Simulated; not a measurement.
# Current across vacuum gaps: Li(110) / 3.5 Å vacuum / Li(110) and others, part 2 of 2

The current across several gaps between the same faces, first Li(110) / 3.5 Å vacuum / Li(110).

unnamed code; plane-wave DFT, LDA, PAW files; density and current solved under bias between two reservoirs (Landauer), atoms on ideal sites.

So far, I/V at the lowest positive bias, per cell (G₀): step 2 (gap of 3.5 Å) 0.633.

**3. Gap of 4.5 Å, plane to plane**

The electrodes are moved to 4.5 Å; the physical settings stay.

The cell differs from the one that the last finished run ended in (c 62.175 → 63.175 Å).

The input, input.yaml:

```yaml
crystal:
  lattice:
    - [1.755, -2.481944802, 0.0]
    - [1.755, 2.481944802, 0.0]
    - [0.0, 0.0, 63.1750064354]
  atoms:
    - { symbol: Li, position: [0.0, 0.0, 0.1108033128] }
    - { symbol: Li, position: [0.5, 0.5, 0.150090128] }
    - { symbol: Li, position: [0.0, 0.0, 0.1893769432] }
    - { symbol: Li, position: [0.5, 0.5, 0.2286637584] }
    - { symbol: Li, position: [0.0, 0.0, 0.2679505735] }
    - { symbol: Li, position: [0.5, 0.5, 0.3072373887] }
    - { symbol: Li, position: [0.0, 0.0, 0.3465242039] }
    - { symbol: Li, position: [0.5, 0.5, 0.3858110191] }
    - { symbol: Li, position: [0.0, 0.0, 0.4250978343] }
    - { symbol: Li, position: [0.5, 0.5, 0.4643846495] }
    - { symbol: Li, position: [0.5, 0.5, 0.5356153505] }
    - { symbol: Li, position: [0.0, 0.0, 0.5749021657] }
    - { symbol: Li, position: [0.5, 0.5, 0.6141889809] }
    - { symbol: Li, position: [0.0, 0.0, 0.6534757961] }
    - { symbol: Li, position: [0.5, 0.5, 0.6927626113] }
    - { symbol: Li, position: [0.0, 0.0, 0.7320494265] }
    - { symbol: Li, position: [0.5, 0.5, 0.7713362416] }
    - { symbol: Li, position: [0.0, 0.0, 0.8106230568] }
    - { symbol: Li, position: [0.5, 0.5, 0.849909872] }
    - { symbol: Li, position: [0.0, 0.0, 0.8891966872] }
kpoints:
  mp_grid: { grid: [7, 7, 1] }
hamiltonian:
  xc: lda
scf:
  occupations: { method: fermi_dirac, width: 0.1 }
  max_iter: 80
output:
  current_voltage:
    leads: [[4, 6], [14, 16]]
    bias: [0.25, 0.5, 1.0]
    kmesh: [14, 14]
    de: 0.036
    electrode_ends: [9, 10]
  write_potential: true
  write_density: true
  volumetric_format: npy
```

Run with:

```sh
$ dft run input.yaml --threads 8 --pin off --max-ram 14336MiB --backend cpu --events-out ev --progress --plain --runs-dir out
```

The log of the run:

```text
[...]
Crystal: 20 atoms, lattice volume = 550.357 Å³
Basis set: ecut = 420 eV, 10659 PW (Γ)
Bands: 50, of which v1, the nominal top of the filled ones, is band 30 counted from 1 (29 counted from 0)
Symmetry: 8 space group operations
[...]
k-points: 16 of 49
[...]
density    : 90 bands, filled at a thermal energy of 1.000e-1 eV; current at 300 K
[...]
+0.25     6.4485e-6           6.4288e-6            6.4490e-6      2.0132e-10     +0.179           3.18e-3           19.1   6
      +0.5     1.2450e-5           1.2548e-5            1.2453e-5      5.7806e-10     +0.363           6.06e-3           31.2   4
        +1     2.1977e-5           2.1954e-5            2.1978e-5      7.1472e-10     +0.751           1.02e-2           61.7   6
  At 0 V the conductance is 2.6045e-5 S, 2.9897e14 S/m².
[key lines of the parts left out:]
SCF converged after 6 iterations
Free energy (F): -4031.768183 eV
Fermi energy:    -0.073163 eV
```

Elapsed: 2.1 min, on 8 threads of Intel Xeon Platinum 8488C (Sapphire Rapids), shared host; peak memory 2.9 GiB; 13 min of CPU time.

Numbers from this step:

```yaml
free_energy: -4031.7682 eV
energy_at_zero_smearing: -4031.6050 eV
fermi_energy: -0.07316 eV
conductance_at_0_v: 2.99e14 S/m²
conductance_at_0_v_per_cell: 0.3361 G₀
current_at_0p25_v: 6.45e-6 A
voltage_drop_at_0p25_v: 0.1786 V
current_at_0p5_v: 1.25e-5 A
voltage_drop_at_0p5_v: 0.3629 V
current_at_1_v: 2.20e-5 A
voltage_drop_at_1_v: 0.7514 V
i_v_at_the_lowest_positive_bias_per_cell: 0.3329 G₀
```

Cell area 8.712 Å². The current through one cell, I by bias:

| bias (V) | current through one cell, I (μA) |
| --- | --- |
| 0.000 | 0 |
| 0.250 | 6.45 |
| 0.500 | 12.5 |
| 1.000 | 22.0 |

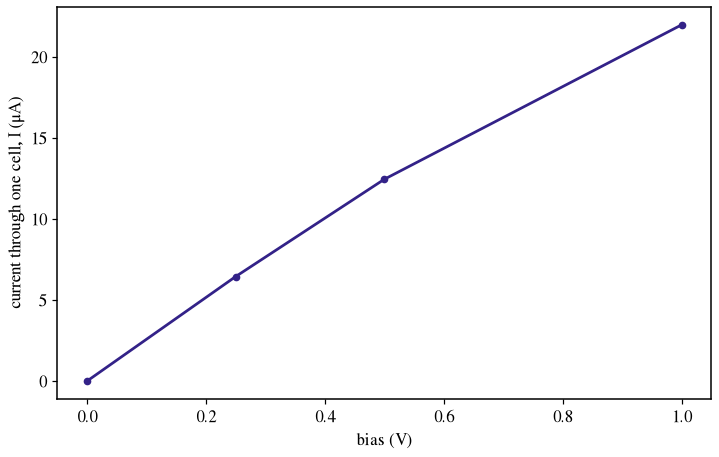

Current through one cell, I against bias.

I/V at 0.25 V is 0.3329 G0 per cell, against 0.6328 at 3.5 Å.

**4. The sweep at 5.5 Å, gap 5.5 A, plane to plane**

The electrodes are moved to 5.5 Å; the physical settings stay.

The cell differs from the one that the last finished run ended in (c 63.175 → 64.175 Å).

input.yaml, the sections that differ from step 3:

```yaml
crystal:
  lattice:
    - [1.755, -2.481944802, 0.0]
    - [1.755, 2.481944802, 0.0]
    - [0.0, 0.0, 64.1750064354]
  atoms:
    - { symbol: Li, position: [0.0, 0.0, 0.1090767323] }
    - { symbol: Li, position: [0.5, 0.5, 0.147751365] }
    - { symbol: Li, position: [0.0, 0.0, 0.1864259977] }
    - { symbol: Li, position: [0.5, 0.5, 0.2251006304] }
    - { symbol: Li, position: [0.0, 0.0, 0.2637752631] }
    - { symbol: Li, position: [0.5, 0.5, 0.3024498958] }
    - { symbol: Li, position: [0.0, 0.0, 0.3411245285] }
    - { symbol: Li, position: [0.5, 0.5, 0.3797991612] }
    - { symbol: Li, position: [0.0, 0.0, 0.4184737939] }
    - { symbol: Li, position: [0.5, 0.5, 0.4571484266] }
    - { symbol: Li, position: [0.5, 0.5, 0.5428515734] }
    - { symbol: Li, position: [0.0, 0.0, 0.5815262061] }
    - { symbol: Li, position: [0.5, 0.5, 0.6202008388] }
    - { symbol: Li, position: [0.0, 0.0, 0.6588754715] }
    - { symbol: Li, position: [0.5, 0.5, 0.6975501042] }
    - { symbol: Li, position: [0.0, 0.0, 0.7362247369] }
    - { symbol: Li, position: [0.5, 0.5, 0.7748993696] }
    - { symbol: Li, position: [0.0, 0.0, 0.8135740023] }
    - { symbol: Li, position: [0.5, 0.5, 0.852248635] }
    - { symbol: Li, position: [0.0, 0.0, 0.8909232677] }
# kpoints, hamiltonian, scf, output: as in step 3
```

The log of the run:

```text
[...]
Crystal: 20 atoms, lattice volume = 559.069 Å³
Basis set: ecut = 420 eV, 10831 PW (Γ)
Bands: 50, of which v1, the nominal top of the filled ones, is band 30 counted from 1 (29 counted from 0)
Symmetry: 8 space group operations
[...]
k-points: 16 of 49
[...]
k-point 2: bands = [... 26 lower, -1.8476, -1.8352, -1.4981, -1.4778, -1.0739, -1.0416, -0.5734, -0.5215, ... 16 higher]
  k-point 15: bands = [... 26 lower, 0.3002, 0.3101, 0.7042, 0.7197, 1.1931, 1.2165, 1.7658, 1.8012, ... 16 higher]
--- Current–voltage curve ---
[...]
electrodes : end at 29.34 and 34.84 Å
  density    : 90 bands, filled at a thermal energy of 1.000e-1 eV; current at 300 K
[...]
At 0 V the conductance is 1.2874e-5 S, 1.4778e14 S/m².
[key lines of the parts left out:]
SCF converged after 6 iterations
Free energy (F): -4031.670725 eV
Fermi energy:    -0.116186 eV
```

The job ended after 2.2 min (8 threads; peak memory 2.9 GiB).

Numbers from this step:

```yaml
free_energy: -4031.6707 eV
energy_at_zero_smearing: -4031.5060 eV
fermi_energy: -0.1162 eV
conductance_at_0_v: 1.48e14 S/m²
conductance_at_0_v_per_cell: 0.1662 G₀
current_at_0p25_v: 3.18e-6 A
voltage_drop_at_0p25_v: 0.2154 V
current_at_0p5_v: 5.88e-6 A
voltage_drop_at_0p5_v: 0.4347 V
current_at_1_v: 8.38e-6 A
voltage_drop_at_1_v: 0.8988 V
i_v_at_the_lowest_positive_bias_per_cell: 0.1643 G₀
```

Cell area 8.712 Å². Current through one cell, I against bias:

| bias (V) | current through one cell, I (μA) |
| --- | --- |
| 0.000 | 0 |
| 0.250 | 3.18 |
| 0.500 | 5.88 |
| 1.000 | 8.38 |

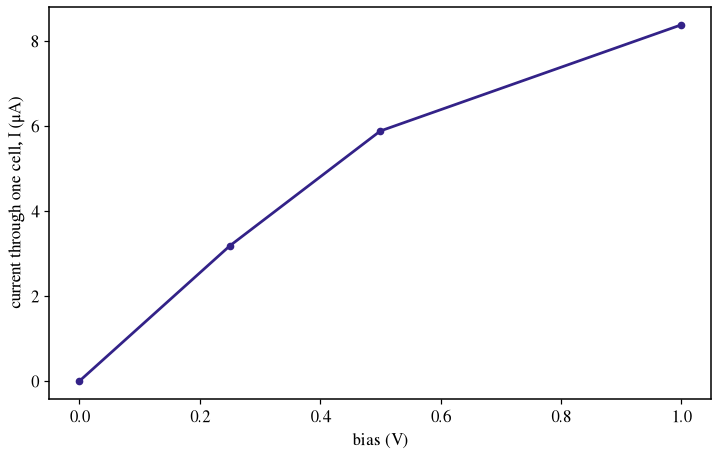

Current through one cell, I, plotted against bias.

I/V at 0.25 V is 0.1643 G0 per cell, against 0.3329 at 4.5 Å.

**5. Gap of 6.5 Å, plane to plane**

The gap changes to 6.5 Å.

The cell differs from the one that the last finished run ended in (c 64.175 → 65.175 Å).

input.yaml, the sections that differ from step 4:

```yaml
crystal:
  lattice:
    - [1.755, -2.481944802, 0.0]
    - [1.755, 2.481944802, 0.0]
    - [0.0, 0.0, 65.1750064354]
  atoms:
    - { symbol: Li, position: [0.0, 0.0, 0.1074031348] }
    - { symbol: Li, position: [0.5, 0.5, 0.1454843708] }
    - { symbol: Li, position: [0.0, 0.0, 0.1835656068] }
    - { symbol: Li, position: [0.5, 0.5, 0.2216468428] }
    - { symbol: Li, position: [0.0, 0.0, 0.2597280788] }
    - { symbol: Li, position: [0.5, 0.5, 0.2978093148] }
    - { symbol: Li, position: [0.0, 0.0, 0.3358905508] }
    - { symbol: Li, position: [0.5, 0.5, 0.3739717868] }
    - { symbol: Li, position: [0.0, 0.0, 0.4120530228] }
    - { symbol: Li, position: [0.5, 0.5, 0.4501342589] }
    - { symbol: Li, position: [0.5, 0.5, 0.5498657411] }
    - { symbol: Li, position: [0.0, 0.0, 0.5879469772] }
    - { symbol: Li, position: [0.5, 0.5, 0.6260282132] }
    - { symbol: Li, position: [0.0, 0.0, 0.6641094492] }
    - { symbol: Li, position: [0.5, 0.5, 0.7021906852] }
    - { symbol: Li, position: [0.0, 0.0, 0.7402719212] }
    - { symbol: Li, position: [0.5, 0.5, 0.7783531572] }
    - { symbol: Li, position: [0.0, 0.0, 0.8164343932] }
    - { symbol: Li, position: [0.5, 0.5, 0.8545156292] }
    - { symbol: Li, position: [0.0, 0.0, 0.8925968652] }
# kpoints, hamiltonian, scf, output: as in step 4
```

The log of the run:

```text
[...]
Crystal: 20 atoms, lattice volume = 567.780 Å³
Basis set: ecut = 420 eV, 10981 PW (Γ)
Bands: 50, of which v1, the nominal top of the filled ones, is band 30 counted from 1 (29 counted from 0)
Symmetry: 8 space group operations
[...]
k-points: 16 of 49
[...]
k-point 2: bands = [... 26 lower, -1.8888, -1.8845, -1.5366, -1.5293, -1.1088, -1.0964, -0.6024, -0.5811, ... 16 higher]
  k-point 15: bands = [... 26 lower, 0.2578, 0.2608, 0.6636, 0.6686, 1.1547, 1.1628, 1.7309, 1.7440, ... 16 higher]
--- Current–voltage curve ---
[...]
electrodes : end at 29.34 and 35.84 Å
  density    : 90 bands, filled at a thermal energy of 1.000e-1 eV; current at 300 K
[...]
At 0 V the conductance is 5.2596e-6 S, 6.0374e13 S/m².
[key lines of the parts left out:]
SCF converged after 6 iterations
Free energy (F): -4031.632305 eV
Fermi energy:    -0.159906 eV
```

Wall time 2.2 min (8 threads); peak memory 3 GiB.

Numbers from this step:

```
free energy                               : -4031.6323 eV
energy at zero smearing                   : -4031.4666 eV
Fermi energy                              : -0.1599 eV
conductance at 0 V                        : 6.04e13 S/m²
conductance at 0 V per cell               : 0.06788 G₀
current at 0.25 V                         : 1.32e-6 A
voltage drop at 0.25 V                    : 0.2344 V
current at 0.5 V                          : 2.28e-6 A
voltage drop at 0.5 V                     : 0.4676 V
current at 1 V                            : 2.34e-6 A
voltage drop at 1 V                       : 0.9485 V
I/V at the lowest positive bias, per cell : 0.06830 G₀
```

Cell area 8.712 Å². Current through one cell, I against bias:

| bias (V) | current through one cell, I (μA) |
| --- | --- |
| 0.000 | 0 |
| 0.250 | 1.32 |
| 0.500 | 2.28 |
| 1.000 | 2.34 |

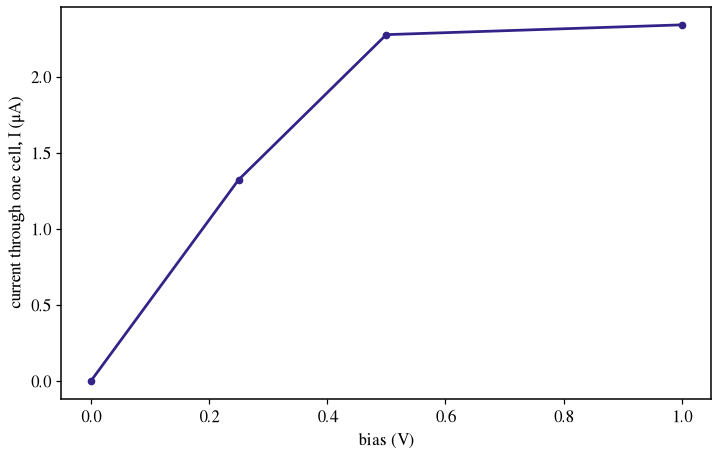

Current through one cell, I against bias.

I/V at 0.25 V is 0.06830 G0 per cell, against 0.1643 at 5.5 Å.

By hand for the two widest gaps: β = ln(0.164/0.0683) / (6.5 − 5.5) Å = 0.878 Å⁻¹, and ħ²β²/8m = 0.9525 eV Å² × β² = 0.734 eV.

**6. Cost and result by level**

Times are for 8 threads of Intel Xeon Platinum 8488C (Sapphire Rapids), shared host. The runs compared:

| no. | gap (A, plane to plane) | I/V at the lowest positive bias, per cell (G₀) | current at 0.25 V (A) | current at 0.5 V (A) | time | memory (GiB) |
| --- | --- | --- | --- | --- | --- | --- |
| 1 | 3.5 | 0.6328 | 1.23e-5 | 2.40e-5 | 2.1 min | 3.0 |
| 2 | 4.5 | 0.3329 | 6.45e-6 | 1.25e-5 | 2.1 min | 2.9 |
| 3 | 5.5 | 0.1643 | 3.18e-6 | 5.88e-6 | 2.2 min | 2.9 |
| 4 | 6.5 | 0.06830 | 1.32e-6 | 2.28e-6 | 2.2 min | 3.0 |

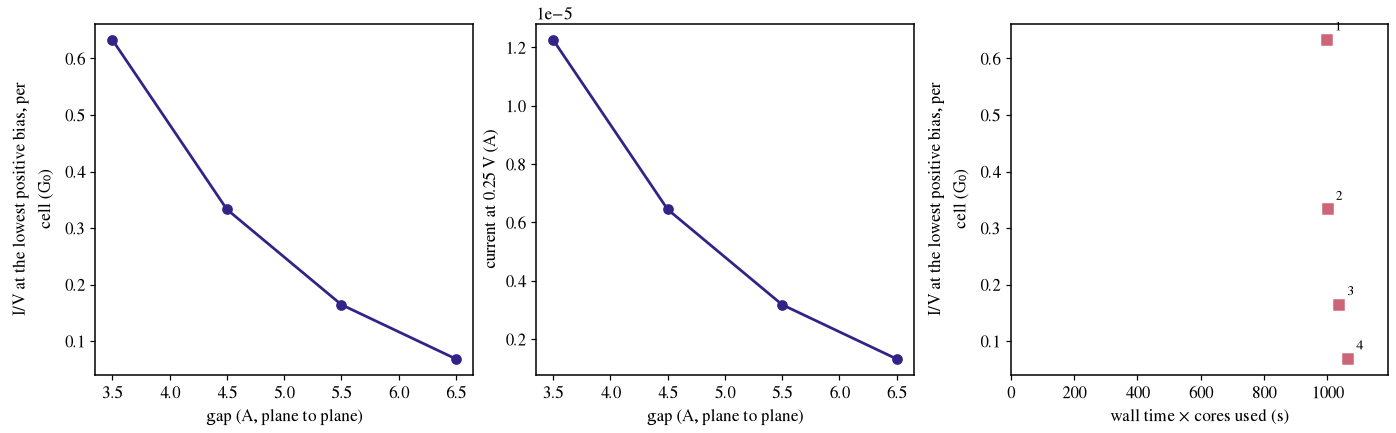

The series as plots; the last panel sets the first result against cost, with the runs numbered as in the table.

The runs together. The transmission per spin at 0 V, zone mean by energy, zero at the Fermi level:

| energy (eV) | 3.5 | 4.5 | 5.5 | 6.5 |
| --- | --- | --- | --- | --- |
| -0.288 | 0.555 | 0.282 | 0.115 | 0.0338 |
| -0.252 | 0.568 | 0.290 | 0.122 | 0.0368 |
| -0.216 | 0.581 | 0.298 | 0.128 | 0.0401 |
| -0.180 | 0.593 | 0.306 | 0.134 | 0.0437 |
| -0.144 | 0.601 | 0.310 | 0.140 | 0.0477 |
| -0.108 | 0.611 | 0.318 | 0.147 | 0.0521 |
| -0.072 | 0.620 | 0.325 | 0.154 | 0.0568 |
| -0.036 | 0.627 | 0.330 | 0.160 | 0.0620 |
| 0.000 | 0.648 | 0.337 | 0.167 | 0.0676 |
| 0.036 | 0.654 | 0.343 | 0.173 | 0.0736 |
| 0.072 | 0.659 | 0.348 | 0.178 | 0.0798 |
| 0.108 | 0.663 | 0.353 | 0.183 | 0.0862 |
| 0.144 | 0.670 | 0.359 | 0.188 | 0.0924 |
| 0.180 | 0.675 | 0.364 | 0.192 | 0.0981 |
| 0.216 | 0.674 | 0.366 | 0.194 | 0.102 |
| 0.252 | 0.676 | 0.364 | 0.194 | 0.104 |
| 0.288 | 0.655 | 0.360 | 0.194 | 0.105 |

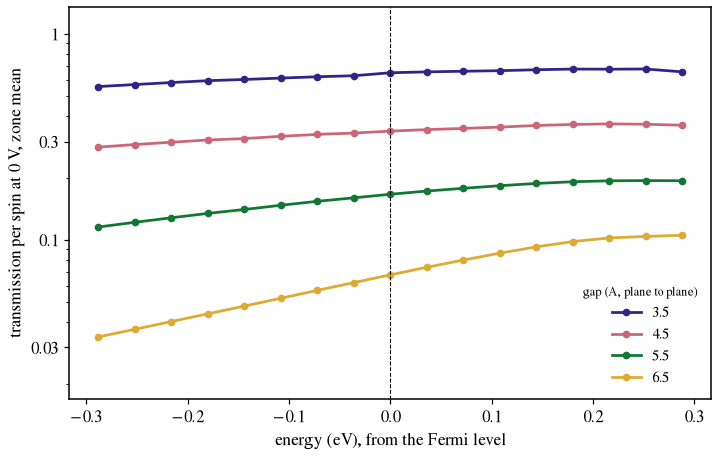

Transmission per spin at 0 V, zone mean against energy.

**7. What came out**

```
I/V at 0.25 V, gap 3.5 Å                      : 0.6328 G0 per cell
I/V at 0.25 V, gap 4.5 Å                      : 0.3329 G0 per cell
I/V at 0.25 V, gap 5.5 Å                      : 0.1643 G0 per cell
I/V at 0.25 V, gap 6.5 Å                      : 0.06830 G0 per cell
decay constant β over all gaps                : 0.739 Å⁻¹
decay constant β between the two widest gaps  : 0.878 Å⁻¹
apparent barrier ħ²β²/8m from the widest gaps : 0.734 eV
```

**Reading.** Between the two widest gaps the current (at 0.25 V) falls by a factor of 2.4 per ångström (β = 0.88 Å⁻¹), an apparent barrier of 0.73 eV. The gaps are counted from plane to plane of nuclei. Over all gaps β is 0.74 Å⁻¹, lower, since the current saturates towards contact (0.63 G0 per cell at 3.5 Å). An apparent barrier under the work function is expected while the two surface potentials overlap. At 1 V the share of the bias that falls between the cuts in the two leads rises from 42 % at 3.5 Å to 94.9 % at 6.5 Å. On every other k-point the current at 6.5 Å differs by up to 5.0 % (at 1 V), a sign, though no proof, that the mesh serves.

[Logs are printed without paths, hosts, clocks, repeated set-up lines and the standing remarks that a program may print on its own settings, such as how far it seeks lower states.]

[Hosts, paths, dates, database ids (printed as entryN), source tags and the programs' standing remarks are cut or masked in the printed files.]
